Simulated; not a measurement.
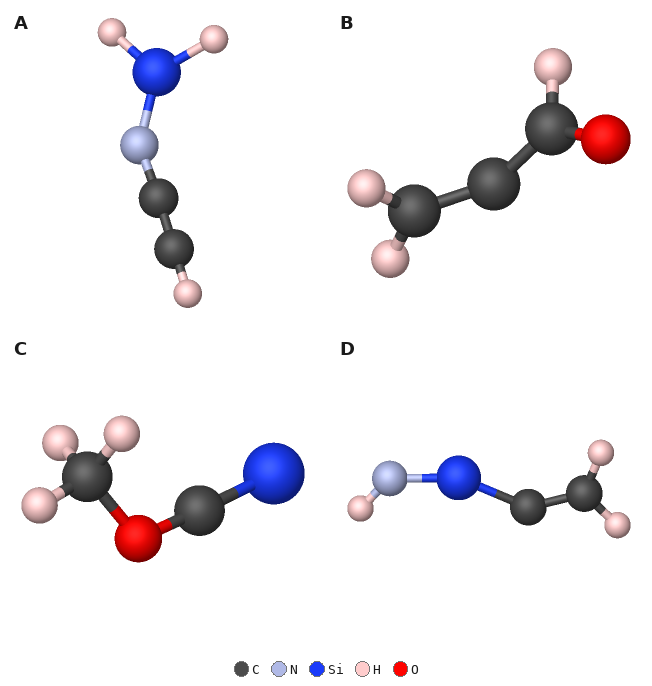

```sh
dft run in.yaml --threads 2 --pin off --events-out ev --progress --plain --max-ram 4352MiB
```

```yaml
crystal:
  periodic: [false, false, false]
  atoms:
    - {symbol: C, position_ang: [0.966010, 1.798863, -0.976711]}
    - {symbol: C, position_ang: [0.672665, 0.752449, -0.441191]}
    - {symbol: N, position_ang: [0.421769, -0.383255, 0.131792]}
    - {symbol: Si, position_ang: [-0.737457, -1.299831, 0.710596]}
    - {symbol: H, position_ang: [1.221333, 2.716719, -1.446191]}
    - {symbol: H, position_ang: [-2.187147, -0.984918, 0.736351]}
    - {symbol: H, position_ang: [-0.357182, -2.600028, 1.285344]}
basis:
  gaussian: {orbitals: def2-TZVPP}
correlation: {method: ccsd_t}
```

**Which panel shows the molecule in this file?**

A. The file holds C2H3NSi, `C#CN=[SiH2]`.

Timing: 4 timed runs behind this (inputs of 7 atoms) took 26 to 58 s of wall time each, on 2 threads of Arm Neoverse V1 or Arm Neoverse V2. For example: CCSD(T)/def2-TZVPP, 31 s. The hosts were shared with other jobs. The program was a development build.
